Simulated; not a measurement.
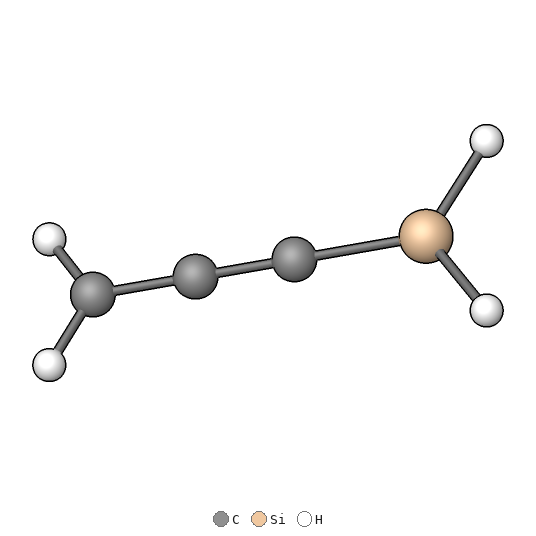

The geometry was computed by an optimisation with PBE0-D4/def2-TZVP. No frequency run is at hand to confirm it as a minimum. Method: RKS PBE0-D4/def2-TZVPP.

**Estimate the LUMO energy (Kohn–Sham orbital).**

−2.11 eV.

**Estimate the dispersion correction.**

−12.2 kJ/mol.

**What is the HOMO energy (Kohn–Sham orbital)?**

−6.08 eV.

Cost: the PBE0-D4/def2-TZVPP run behind this (8 atoms in its input) took 2.6 s of wall time on 2 threads of Arm Neoverse V2. The host was shared, so the time is rough. The program was a development build.
